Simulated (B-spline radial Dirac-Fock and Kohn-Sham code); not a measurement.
Neutral Fm, P2 (6p1/2) edge at 40.7 eV (a computed orbital energy). Level of theory: the first Born approximation on oscillator strengths in a Dirac–Hartree–Slater potential with a Latter tail, continuum alone (no white lines or fine structure); calculated with a radial B-spline solver.

A figure with this caption is to be made: «Energy-differential cross section of an inner-shell edge in electron energy loss, for the beam voltage and collection angle in the key.» What will it show?

The spectrum shows a saw-tooth edge that is largest at threshold: 12000 b/eV just above threshold, 12000 b/eV at most and 0.90 b/eV 300 eV higher, for 120 kV, 5 mrad. Integrated over the first 100 eV that is 130000 b.

The result:

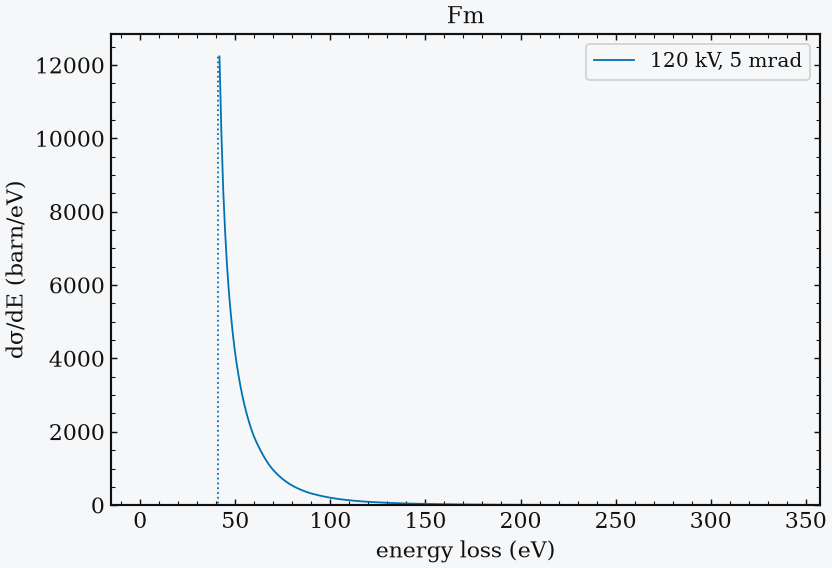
